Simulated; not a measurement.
The uranium ion U⁵⁰⁺; electrons: [Kr] 4d6 (high spin). Theory: scalar-relativistic Kohn-Sham, PBEsol, spin-polarised, spherical densities, finite nucleus (computed with the in-house radial solver).

```
Z 92
configuration [Kr] 4d6
relativity scalar-relativistic
functional pbe_sol,pbe_sol
spin polarised
nucleus finite rms 5.8571 fm
c 137.035999084
```

Wanted: the number of electrons inside radius r (solid) and the radial density 4πr²ρ (dashed).

The count levels off at 42 electrons. Half of them lie within 0.141 bohr, 90 % within 0.364 bohr and 99 % within 0.521 bohr. The radial density has minima at 0.0172, 0.0755 and 0.230 bohr, where the count stands at 1.8, 10.9 and 29.2; these part the shells that the density resolves.

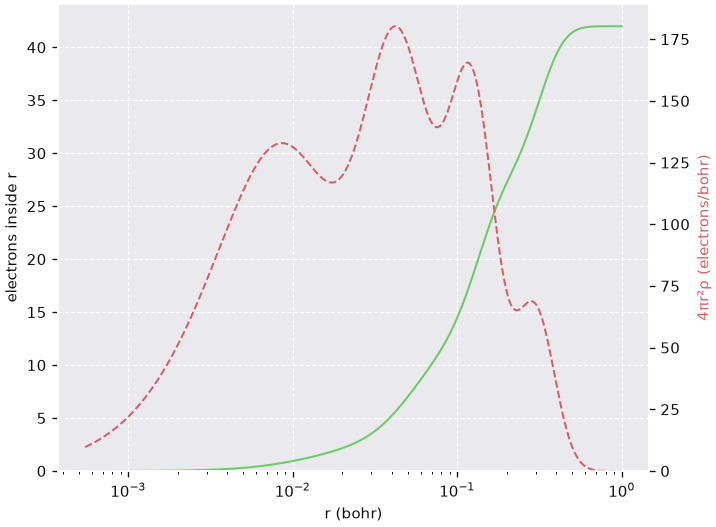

Time and hardware: the run behind this needed 0.19 s on one thread (processor not recorded).
